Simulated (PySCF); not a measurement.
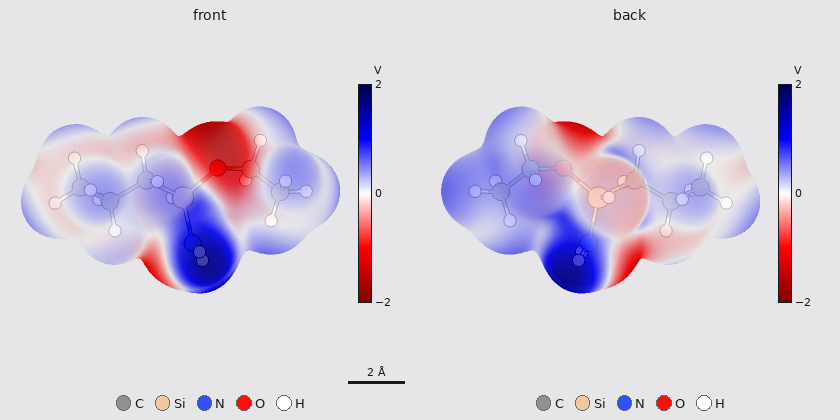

The picture shows: C5H15NOSi. The molecular electrostatic potential painted on the density surface at 0.002 e/bohr³, seen from the front and from behind; the colour scale runs from red (negative) to blue (positive).

Geometry: PBE0-D3(BJ)/def2-SVP.

The calculation used PBE0/pcSseg-1, SCF density, gas phase, non-relativistic (PySCF 2.14.0).

```csv
atom,x (Å),y (Å),z (Å)
C,-3.6931,0.8347,0.9239
C,-2.5771,0.3252,0.0248
C,-1.1796,0.6749,0.5324
Si,0.2121,0.0150,-0.5220
N,0.1283,-1.7082,-0.6052
O,1.5967,0.6421,0.1779
C,2.8880,0.4735,-0.3454
C,3.5842,-0.7359,0.2468
H,-3.6572,1.9319,1.0208
H,-3.6085,0.4139,1.9391
H,-4.6869,0.5662,0.5328
H,-2.7108,0.7338,-0.9925
H,-2.6569,-0.7695,-0.0886
H,-1.0525,1.7684,0.6175
H,-1.0330,0.2842,1.5565
H,0.1683,0.4595,-1.9513
H,0.5031,-2.2182,-1.3954
H,0.0985,-2.2841,0.2282
H,3.4661,1.3871,-0.1219
H,2.8611,0.3870,-1.4511
H,3.6262,-0.6532,1.3433
H,3.0354,-1.6567,-0.0028
H,4.6130,-0.8267,-0.1353
```

Which sites attract a positive test charge, and which a negative one?

A positive charge is drawn to the negative regions and a negative charge to the positive ones. The most negative region (about −1.6 V, or −37 kcal/mol for a unit charge) lies over O6, the most positive (about +1.6 V, or +37 kcal/mol for a unit charge) over H17 and H18. O6 is a likely acceptor of a hydrogen bond.

How polar is the molecule by this calculation?

Its dipole moment is 1.62 D.

Time and hardware: the PBE0/pcSseg-1 NMR shielding run behind this (23 atoms in its input) took 36 s on one thread of Intel Xeon 6975P-C, with a peak memory of 1 GiB. The host was shared with other jobs.
